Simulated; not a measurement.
## Run report: GeH₂F₂, molecular dynamics (part 1 of 2)

GeH₂F₂, computed with RKS PBE0-D4/def2-SVP.

It belongs to a series of runs on one base structure; here: dynamics from the start. Figures and captions count atoms from 1; the log counts them from 0 in places.

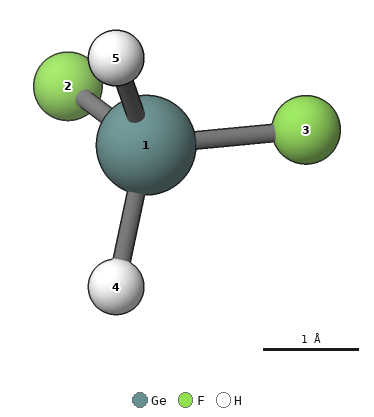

**Figure 1.** The input geometry (ball-and-stick view, seen at a tilt; atoms are numbered from 1 in the order of the input). Sticks mark near contacts. Bond lengths as drawn: F–Ge 1.73 Å and Ge–H 1.53 Å.

Input:
```yaml
crystal:
  periodic: [false, false, false]
  atoms:
    - { symbol: Ge, position_ang: [-0.06557, 0.0, -0.04631] }
    - { symbol: F, position_ang: [-0.00203, 0.0, 1.681554] }
    - { symbol: F, position_ang: [1.584817, 0.0, -0.561847] }
    - { symbol: H, position_ang: [-0.696508, 1.318654, -0.492598] }
    - { symbol: H, position_ang: [-0.696508, -1.318654, -0.492598] }
basis:
  gaussian: { orbitals: def2-SVP }
hamiltonian:
  xc: pbe0
  dispersion: d4
md:
  timestep: 0.25
  n_steps: 100
  ensemble: nve
  temperature: 100.0
  initial_velocities: maxwell_boltzmann
  seed: 978129
```

Hardware: 1 thread of Arm Neoverse V1, 24 GiB of memory available, shared host.

Launched with:
```bash
dft run input.yaml --threads 1 --pin off --max-ram 2048MiB --backend cpu --events-out ev --progress --plain --runs-dir out
```

The program's output:
```
Engine: dft, aarch64-unknown-linux-gnu
Functional definition: PBE0
  parameter a = 0.25
  parameter kappa = 0.804
  parameter beta = 0.06672455060314922
  exchange = (1 - a)*pbe_x(kappa = kappa, mu = beta*pi^2/3) + a*exact_x
  correlation = pbe_c(beta = beta)
728 factors; integrals over basis functions are off by at most 2.5e-4 eV
mean field evaluation 1: about -61959.6141 eV, gradient 4.3e1 eV
mean field evaluation 2: about -61954.5715 eV, gradient 7.3e1 eV
mean field evaluation 4: about -61962.4319 eV, gradient 1.1e0 eV
mean field evaluation 8: about -61962.4426 eV, gradient 8.3e-3 eV
mean field -61962.44258228 eV, -2277.0777652467 hartree, gradient 7.2e-5 eV, S^2 0.000000; 0 other end points of the search recorded, 0 dependent functions left out
the calculation of the forces begins
reference -61962.44260279 eV, -2277.0777660003 hartree; 26, 26 occupied and 44, 44 virtual orbitals, 728 factors
md step     0: t =     0.00 fs  T =   100.0 K  F+E_penalty+E_count = -61962.49109669 eV  E_kin = 0.038778 eV  conserved = -61962.45231869 eV  (24 SCF iters)
these checks for a lower state are left out or cut short: starts, cluster_reference, orbital_swaps, neighbouring_geometries, increment
728 factors; integrals over basis functions are off by at most 2.5e-4 eV
mean field evaluation 16: about -61962.4425 eV, gradient 3.8e-5 eV
mean field -61962.44250562 eV, -2277.0777624294 hartree, gradient 6.7e-5 eV, S^2 0.000000; 0 other end points of the search recorded, 0 dependent functions left out
the calculation of the forces begins
reference -61962.44252612 eV, -2277.0777631828 hartree; 26, 26 occupied and 44, 44 virtual orbitals, 728 factors
md step     1: t =     0.25 fs  T =    99.8 K  F+E_penalty+E_count = -61962.49101469 eV  E_kin = 0.038696 eV  conserved = -61962.45231860 eV  (19 SCF iters)
[... from here on the SCF iterations and repeated set-up lines of each step are left out, up to the last step ...]
md step     2: t =     0.50 fs  T =    99.3 K  F+E_penalty+E_count = -61962.49081856 eV  E_kin = 0.038500 eV  conserved = -61962.45231874 eV  (19 SCF iters)
md step     3: t =     0.75 fs  T =    98.5 K  F+E_penalty+E_count = -61962.49051115 eV  E_kin = 0.038192 eV  conserved = -61962.45231876 eV  (20 SCF iters)
md step     4: t =     1.00 fs  T =    97.4 K  F+E_penalty+E_count = -61962.49009702 eV  E_kin = 0.037779 eV  conserved = -61962.45231837 eV  (19 SCF iters)
md step     5: t =     1.25 fs  T =    96.1 K  F+E_penalty+E_count = -61962.48958294 eV  E_kin = 0.037265 eV  conserved = -61962.45231790 eV  (19 SCF iters)
md step     6: t =     1.50 fs  T =    94.5 K  F+E_penalty+E_count = -61962.48897664 eV  E_kin = 0.036659 eV  conserved = -61962.45231735 eV  (19 SCF iters)
md step     7: t =     1.75 fs  T =    92.8 K  F+E_penalty+E_count = -61962.48828694 eV  E_kin = 0.035970 eV  conserved = -61962.45231677 eV  (19 SCF iters)
md step     8: t =     2.00 fs  T =    90.8 K  F+E_penalty+E_count = -61962.48752339 eV  E_kin = 0.035207 eV  conserved = -61962.45231615 eV  (19 SCF iters)
md step     9: t =     2.25 fs  T =    88.7 K  F+E_penalty+E_count = -61962.48669597 eV  E_kin = 0.034380 eV  conserved = -61962.45231553 eV  (20 SCF iters)
md step    10: t =     2.50 fs  T =    86.4 K  F+E_penalty+E_count = -61962.48581469 eV  E_kin = 0.033500 eV  conserved = -61962.45231493 eV  (19 SCF iters)
md step    11: t =     2.75 fs  T =    84.0 K  F+E_penalty+E_count = -61962.48488933 eV  E_kin = 0.032575 eV  conserved = -61962.45231436 eV  (19 SCF iters)
md step    12: t =     3.00 fs  T =    81.5 K  F+E_penalty+E_count = -61962.48392905 eV  E_kin = 0.031615 eV  conserved = -61962.45231385 eV  (19 SCF iters)
md step    13: t =     3.25 fs  T =    79.0 K  F+E_penalty+E_count = -61962.48294215 eV  E_kin = 0.030629 eV  conserved = -61962.45231341 eV  (19 SCF iters)
md step    14: t =     3.50 fs  T =    76.4 K  F+E_penalty+E_count = -61962.48193585 eV  E_kin = 0.029623 eV  conserved = -61962.45231304 eV  (20 SCF iters)
md step    15: t =     3.75 fs  T =    73.8 K  F+E_penalty+E_count = -61962.48091610 eV  E_kin = 0.028603 eV  conserved = -61962.45231276 eV  (19 SCF iters)
md step    16: t =     4.00 fs  T =    71.1 K  F+E_penalty+E_count = -61962.47988751 eV  E_kin = 0.027575 eV  conserved = -61962.45231256 eV  (20 SCF iters)
md step    17: t =     4.25 fs  T =    68.4 K  F+E_penalty+E_count = -61962.47885333 eV  E_kin = 0.026541 eV  conserved = -61962.45231245 eV  (19 SCF iters)
md step    18: t =     4.50 fs  T =    65.8 K  F+E_penalty+E_count = -61962.47781550 eV  E_kin = 0.025503 eV  conserved = -61962.45231241 eV  (19 SCF iters)
md step    19: t =     4.75 fs  T =    63.1 K  F+E_penalty+E_count = -61962.47677481 eV  E_kin = 0.024462 eV  conserved = -61962.45231244 eV  (20 SCF iters)
md step    20: t =     5.00 fs  T =    60.4 K  F+E_penalty+E_count = -61962.47573105 eV  E_kin = 0.023419 eV  conserved = -61962.45231251 eV  (20 SCF iters)
md step    21: t =     5.25 fs  T =    57.7 K  F+E_penalty+E_count = -61962.47468329 eV  E_kin = 0.022371 eV  conserved = -61962.45231260 eV  (19 SCF iters)
md step    22: t =     5.50 fs  T =    55.0 K  F+E_penalty+E_count = -61962.47363015 eV  E_kin = 0.021317 eV  conserved = -61962.45231274 eV  (19 SCF iters)
md step    23: t =     5.75 fs  T =    52.2 K  F+E_penalty+E_count = -61962.47257001 eV  E_kin = 0.020257 eV  conserved = -61962.45231284 eV  (20 SCF iters)
md step    24: t =     6.00 fs  T =    49.5 K  F+E_penalty+E_count = -61962.47150149 eV  E_kin = 0.019189 eV  conserved = -61962.45231291 eV  (23 SCF iters)
md step    25: t =     6.25 fs  T =    46.7 K  F+E_penalty+E_count = -61962.47042358 eV  E_kin = 0.018111 eV  conserved = -61962.45231294 eV  (19 SCF iters)
md step    26: t =     6.50 fs  T =    43.9 K  F+E_penalty+E_count = -61962.46933600 eV  E_kin = 0.017023 eV  conserved = -61962.45231290 eV  (19 SCF iters)
md step    27: t =     6.75 fs  T =    41.1 K  F+E_penalty+E_count = -61962.46823936 eV  E_kin = 0.015927 eV  conserved = -61962.45231280 eV  (19 SCF iters)
md step    28: t =     7.00 fs  T =    38.2 K  F+E_penalty+E_count = -61962.46713535 eV  E_kin = 0.014823 eV  conserved = -61962.45231263 eV  (19 SCF iters)
md step    29: t =     7.25 fs  T =    35.4 K  F+E_penalty+E_count = -61962.46602686 eV  E_kin = 0.013714 eV  conserved = -61962.45231237 eV  (19 SCF iters)
md step    30: t =     7.50 fs  T =    32.5 K  F+E_penalty+E_count = -61962.46491807 eV  E_kin = 0.012606 eV  conserved = -61962.45231203 eV  (19 SCF iters)
md step    31: t =     7.75 fs  T =    29.7 K  F+E_penalty+E_count = -61962.46381428 eV  E_kin = 0.011503 eV  conserved = -61962.45231157 eV  (19 SCF iters)
md step    32: t =     8.00 fs  T =    26.8 K  F+E_penalty+E_count = -61962.46272180 eV  E_kin = 0.010411 eV  conserved = -61962.45231071 eV  (19 SCF iters)
md step    33: t =     8.25 fs  T =    24.1 K  F+E_penalty+E_count = -61962.46164891 eV  E_kin = 0.009339 eV  conserved = -61962.45231018 eV  (19 SCF iters)
md step    34: t =     8.50 fs  T =    21.4 K  F+E_penalty+E_count = -61962.46060370 eV  E_kin = 0.008294 eV  conserved = -61962.45230961 eV  (19 SCF iters)
md step    35: t =     8.75 fs  T =    18.8 K  F+E_penalty+E_count = -61962.45959525 eV  E_kin = 0.007286 eV  conserved = -61962.45230902 eV  (19 SCF iters)
md step    36: t =     9.00 fs  T =    16.3 K  F+E_penalty+E_count = -61962.45863305 eV  E_kin = 0.006325 eV  conserved = -61962.45230842 eV  (19 SCF iters)
md step    37: t =     9.25 fs  T =    14.0 K  F+E_penalty+E_count = -61962.45772670 eV  E_kin = 0.005419 eV  conserved = -61962.45230783 eV  (19 SCF iters)
md step    38: t =     9.50 fs  T =    11.8 K  F+E_penalty+E_count = -61962.45688563 eV  E_kin = 0.004578 eV  conserved = -61962.45230727 eV  (19 SCF iters)
md step    39: t =     9.75 fs  T =     9.8 K  F+E_penalty+E_count = -61962.45611886 eV  E_kin = 0.003812 eV  conserved = -61962.45230675 eV  (19 SCF iters)
md step    40: t =    10.00 fs  T =     8.1 K  F+E_penalty+E_count = -61962.45543466 eV  E_kin = 0.003128 eV  conserved = -61962.45230629 eV  (19 SCF iters)
md step    41: t =    10.25 fs  T =     6.5 K  F+E_penalty+E_count = -61962.45484036 eV  E_kin = 0.002534 eV  conserved = -61962.45230590 eV  (19 SCF iters)
md step    42: t =    10.50 fs  T =     5.3 K  F+E_penalty+E_count = -61962.45434214 eV  E_kin = 0.002037 eV  conserved = -61962.45230560 eV  (19 SCF iters)
md step    43: t =    10.75 fs  T =     4.2 K  F+E_penalty+E_count = -61962.45394479 eV  E_kin = 0.001639 eV  conserved = -61962.45230540 eV  (19 SCF iters)
md step    44: t =    11.00 fs  T =     3.5 K  F+E_penalty+E_count = -61962.45365164 eV  E_kin = 0.001346 eV  conserved = -61962.45230529 eV  (19 SCF iters)
md step    45: t =    11.25 fs  T =     3.0 K  F+E_penalty+E_count = -61962.45346443 eV  E_kin = 0.001159 eV  conserved = -61962.45230528 eV  (18 SCF iters)
md step    46: t =    11.50 fs  T =     2.8 K  F+E_penalty+E_count = -61962.45338328 eV  E_kin = 0.001078 eV  conserved = -61962.45230537 eV  (18 SCF iters)
md step    47: t =    11.75 fs  T =     2.8 K  F+E_penalty+E_count = -61962.45340672 eV  E_kin = 0.001101 eV  conserved = -61962.45230556 eV  (17 SCF iters)
md step    48: t =    12.00 fs  T =     3.2 K  F+E_penalty+E_count = -61962.45353173 eV  E_kin = 0.001226 eV  conserved = -61962.45230584 eV  (18 SCF iters)
md step    49: t =    12.25 fs  T =     3.7 K  F+E_penalty+E_count = -61962.45375387 eV  E_kin = 0.001448 eV  conserved = -61962.45230620 eV  (24 SCF iters)
md step    50: t =    12.50 fs  T =     4.5 K  F+E_penalty+E_count = -61962.45406742 eV  E_kin = 0.001761 eV  conserved = -61962.45230662 eV  (18 SCF iters)
md step    51: t =    12.75 fs  T =     5.6 K  F+E_penalty+E_count = -61962.45446561 eV  E_kin = 0.002159 eV  conserved = -61962.45230710 eV  (19 SCF iters)
md step    52: t =    13.00 fs  T =     6.8 K  F+E_penalty+E_count = -61962.45494081 eV  E_kin = 0.002633 eV  conserved = -61962.45230761 eV  (18 SCF iters)
md step    53: t =    13.25 fs  T =     8.2 K  F+E_penalty+E_count = -61962.45548485 eV  E_kin = 0.003177 eV  conserved = -61962.45230815 eV  (19 SCF iters)
md step    54: t =    13.50 fs  T =     9.7 K  F+E_penalty+E_count = -61962.45608921 eV  E_kin = 0.003781 eV  conserved = -61962.45230868 eV  (19 SCF iters)
md step    55: t =    13.75 fs  T =    11.4 K  F+E_penalty+E_count = -61962.45674538 eV  E_kin = 0.004436 eV  conserved = -61962.45230921 eV  (18 SCF iters)
md step    56: t =    14.00 fs  T =    13.2 K  F+E_penalty+E_count = -61962.45744511 eV  E_kin = 0.005135 eV  conserved = -61962.45230969 eV  (18 SCF iters)
md step    57: t =    14.25 fs  T =    15.1 K  F+E_penalty+E_count = -61962.45818066 eV  E_kin = 0.005871 eV  conserved = -61962.45231014 eV  (18 SCF iters)
md step    58: t =    14.50 fs  T =    17.1 K  F+E_penalty+E_count = -61962.45894503 eV  E_kin = 0.006635 eV  conserved = -61962.45231052 eV  (19 SCF iters)
md step    59: t =    14.75 fs  T =    19.1 K  F+E_penalty+E_count = -61962.45973220 eV  E_kin = 0.007421 eV  conserved = -61962.45231083 eV  (20 SCF iters)
md step    60: t =    15.00 fs  T =    21.2 K  F+E_penalty+E_count = -61962.46053723 eV  E_kin = 0.008226 eV  conserved = -61962.45231107 eV  (20 SCF iters)
md step    61: t =    15.25 fs  T =    23.3 K  F+E_penalty+E_count = -61962.46135640 eV  E_kin = 0.009045 eV  conserved = -61962.45231123 eV  (19 SCF iters)
md step    62: t =    15.50 fs  T =    25.5 K  F+E_penalty+E_count = -61962.46218722 eV  E_kin = 0.009876 eV  conserved = -61962.45231132 eV  (19 SCF iters)
md step    63: t =    15.75 fs  T =    27.6 K  F+E_penalty+E_count = -61962.46302882 eV  E_kin = 0.010717 eV  conserved = -61962.45231172 eV  (20 SCF iters)
md step    64: t =    16.00 fs  T =    29.8 K  F+E_penalty+E_count = -61962.46388027 eV  E_kin = 0.011569 eV  conserved = -61962.45231168 eV  (20 SCF iters)
md step    65: t =    16.25 fs  T =    32.1 K  F+E_penalty+E_count = -61962.46474280 eV  E_kin = 0.012431 eV  conserved = -61962.45231158 eV  (19 SCF iters)
md step    66: t =    16.50 fs  T =    34.3 K  F+E_penalty+E_count = -61962.46561801 eV  E_kin = 0.013307 eV  conserved = -61962.45231146 eV  (19 SCF iters)
md step    67: t =    16.75 fs  T =    36.6 K  F+E_penalty+E_count = -61962.46650802 eV  E_kin = 0.014197 eV  conserved = -61962.45231131 eV  (19 SCF iters)
md step    68: t =    17.00 fs  T =    39.0 K  F+E_penalty+E_count = -61962.46741521 eV  E_kin = 0.015104 eV  conserved = -61962.45231117 eV  (19 SCF iters)
md step    69: t =    17.25 fs  T =    41.3 K  F+E_penalty+E_count = -61962.46834186 eV  E_kin = 0.016031 eV  conserved = -61962.45231106 eV  (20 SCF iters)
md step    70: t =    17.50 fs  T =    43.8 K  F+E_penalty+E_count = -61962.46928990 eV  E_kin = 0.016979 eV  conserved = -61962.45231099 eV  (19 SCF iters)
md step    71: t =    17.75 fs  T =    46.3 K  F+E_penalty+E_count = -61962.47026058 eV  E_kin = 0.017950 eV  conserved = -61962.45231098 eV  (19 SCF iters)
md step    72: t =    18.00 fs  T =    48.9 K  F+E_penalty+E_count = -61962.47125416 eV  E_kin = 0.018943 eV  conserved = -61962.45231101 eV  (19 SCF iters)
md step    73: t =    18.25 fs  T =    51.5 K  F+E_penalty+E_count = -61962.47226992 eV  E_kin = 0.019959 eV  conserved = -61962.45231121 eV  (19 SCF iters)
md step    74: t =    18.50 fs  T =    54.1 K  F+E_penalty+E_count = -61962.47330554 eV  E_kin = 0.020994 eV  conserved = -61962.45231145 eV  (19 SCF iters)
md step    75: t =    18.75 fs  T =    56.9 K  F+E_penalty+E_count = -61962.47435746 eV  E_kin = 0.022046 eV  conserved = -61962.45231177 eV  (23 SCF iters)
md step    76: t =    19.00 fs  T =    59.6 K  F+E_penalty+E_count = -61962.47542064 eV  E_kin = 0.023108 eV  conserved = -61962.45231219 eV  (19 SCF iters)
md step    77: t =    19.25 fs  T =    62.3 K  F+E_penalty+E_count = -61962.47648862 eV  E_kin = 0.024176 eV  conserved = -61962.45231269 eV  (20 SCF iters)
md step    78: t =    19.50 fs  T =    65.1 K  F+E_penalty+E_count = -61962.47755368 eV  E_kin = 0.025240 eV  conserved = -61962.45231326 eV  (19 SCF iters)
md step    79: t =    19.75 fs  T =    67.8 K  F+E_penalty+E_count = -61962.47860702 eV  E_kin = 0.026293 eV  conserved = -61962.45231388 eV  (19 SCF iters)
md step    80: t =    20.00 fs  T =    70.5 K  F+E_penalty+E_count = -61962.47963902 eV  E_kin = 0.027324 eV  conserved = -61962.45231453 eV  (19 SCF iters)
md step    81: t =    20.25 fs  T =    73.0 K  F+E_penalty+E_count = -61962.48063952 eV  E_kin = 0.028324 eV  conserved = -61962.45231520 eV  (19 SCF iters)
md step    82: t =    20.50 fs  T =    75.5 K  F+E_penalty+E_count = -61962.48159817 eV  E_kin = 0.029282 eV  conserved = -61962.45231586 eV  (19 SCF iters)
md step    83: t =    20.75 fs  T =    77.8 K  F+E_penalty+E_count = -61962.48250478 eV  E_kin = 0.030188 eV  conserved = -61962.45231649 eV  (19 SCF iters)
md step    84: t =    21.00 fs  T =    80.0 K  F+E_penalty+E_count = -61962.48334962 eV  E_kin = 0.031033 eV  conserved = -61962.45231707 eV  (19 SCF iters)
md step    85: t =    21.25 fs  T =    82.0 K  F+E_penalty+E_count = -61962.48412347 eV  E_kin = 0.031806 eV  conserved = -61962.45231726 eV  (20 SCF iters)
md step    86: t =    21.50 fs  T =    83.8 K  F+E_penalty+E_count = -61962.48481916 eV  E_kin = 0.032501 eV  conserved = -61962.45231769 eV  (20 SCF iters)
md step    87: t =    21.75 fs  T =    85.4 K  F+E_penalty+E_count = -61962.48542988 eV  E_kin = 0.033112 eV  conserved = -61962.45231802 eV  (20 SCF iters)
md step    88: t =    22.00 fs  T =    86.7 K  F+E_penalty+E_count = -61962.48595069 eV  E_kin = 0.033632 eV  conserved = -61962.45231825 eV  (19 SCF iters)
md step    89: t =    22.25 fs  T =    87.8 K  F+E_penalty+E_count = -61962.48637831 eV  E_kin = 0.034060 eV  conserved = -61962.45231837 eV  (19 SCF iters)
md step    90: t =    22.50 fs  T =    88.7 K  F+E_penalty+E_count = -61962.48671116 eV  E_kin = 0.034393 eV  conserved = -61962.45231839 eV  (19 SCF iters)
md step    91: t =    22.75 fs  T =    89.3 K  F+E_penalty+E_count = -61962.48694936 eV  E_kin = 0.034631 eV  conserved = -61962.45231830 eV  (19 SCF iters)
md step    92: t =    23.00 fs  T =    89.7 K  F+E_penalty+E_count = -61962.48709471 eV  E_kin = 0.034777 eV  conserved = -61962.45231813 eV  (19 SCF iters)
md step    93: t =    23.25 fs  T =    89.8 K  F+E_penalty+E_count = -61962.48715048 eV  E_kin = 0.034833 eV  conserved = -61962.45231786 eV  (19 SCF iters)
md step    94: t =    23.50 fs  T =    89.8 K  F+E_penalty+E_count = -61962.48712133 eV  E_kin = 0.034804 eV  conserved = -61962.45231752 eV  (19 SCF iters)
md step    95: t =    23.75 fs  T =    89.5 K  F+E_penalty+E_count = -61962.48701301 eV  E_kin = 0.034696 eV  conserved = -61962.45231713 eV  (19 SCF iters)
md step    96: t =    24.00 fs  T =    89.0 K  F+E_penalty+E_count = -61962.48683216 eV  E_kin = 0.034515 eV  conserved = -61962.45231670 eV  (20 SCF iters)
md step    97: t =    24.25 fs  T =    88.4 K  F+E_penalty+E_count = -61962.48658602 eV  E_kin = 0.034270 eV  conserved = -61962.45231624 eV  (19 SCF iters)
md step    98: t =    24.50 fs  T =    87.6 K  F+E_penalty+E_count = -61962.48628186 eV  E_kin = 0.033966 eV  conserved = -61962.45231547 eV  (19 SCF iters)
md step    99: t =    24.75 fs  T =    86.7 K  F+E_penalty+E_count = -61962.48592795 eV  E_kin = 0.033613 eV  conserved = -61962.45231503 eV  (24 SCF iters)
these checks for a lower state are left out or cut short: starts, cluster_reference, orbital_swaps, neighbouring_geometries, increment
728 factors; integrals over basis functions are off by at most 2.6e-4 eV
mean field -61962.43696099 eV, -2277.0775586682 hartree, gradient 7.0e-5 eV, S^2 0.000000; 0 other end points of the search recorded, 0 dependent functions left out
the calculation of the forces begins
reference -61962.43698156 eV, -2277.0775594240 hartree; 26, 26 occupied and 44, 44 virtual orbitals, 728 factors
728 factors; integrals over basis functions are off by at most 2.6e-4 eV
mean field evaluation 480: about -61962.4370 eV, gradient 5.1e-3 eV
mean field -61962.43696099 eV, -2277.0775586682 hartree, gradient 7.0e-5 eV, S^2 0.000000; 1 other end points of the search recorded, 0 dependent functions left out
the calculation of the forces begins
reference -61962.43698156 eV, -2277.0775594240 hartree; 26, 26 occupied and 44, 44 virtual orbitals, 728 factors
md step   100: t =    25.00 fs  T =    85.7 K  F+E_penalty+E_count = -61962.48553137 eV  E_kin = 0.033217 eV  conserved = -61962.45231461 eV  (23 SCF iters)
```

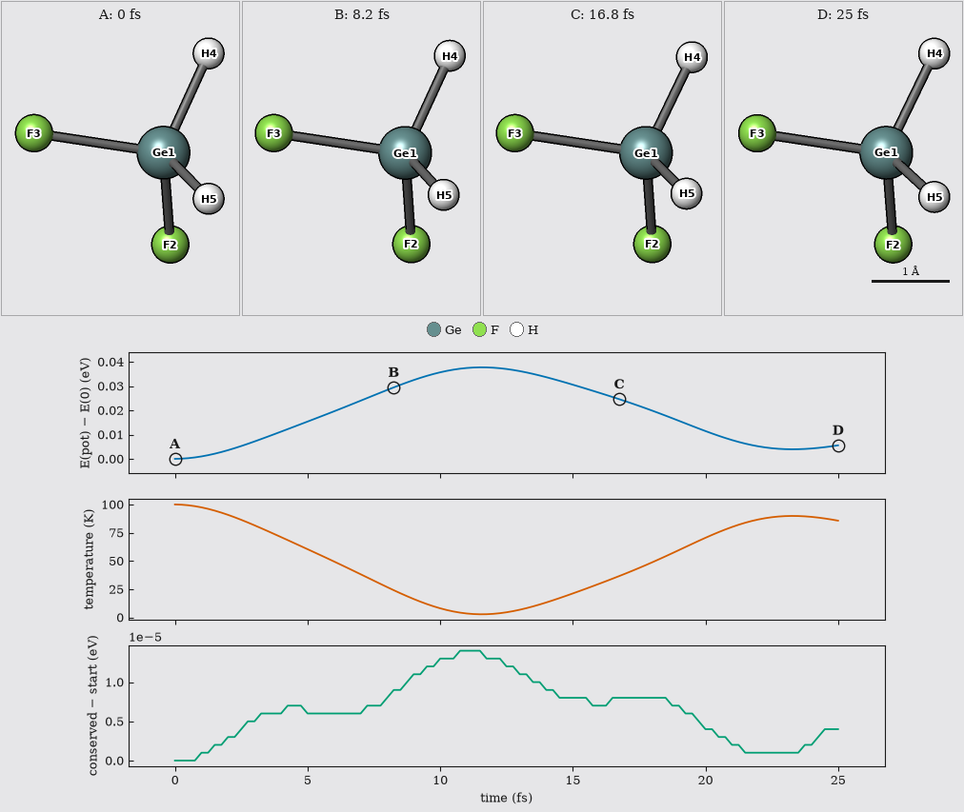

**Figure 2.** Frames of the molecular dynamics (ball-and-stick, seen at an oblique angle) above the curves, on which the letters mark them. The trajectory kept here has 101 frames over 25 fs. The temperature starts at 100 K, ranges from 3 to 100 K and averages 54 K over the second half. The potential energy ends 0.006 eV above its first value. The conserved quantity stays within 1.4e-05 eV. After an unweighted best fit of the last frame on the first, the root-mean-square displacement is 0.02 Å.

Time and hardware: the PBE0-D4/def2-SVP dynamics run behind this (5 atoms in its input) took 3.3 min of wall time on one thread of Arm Neoverse V1. The machine was shared, and the program was a development build.
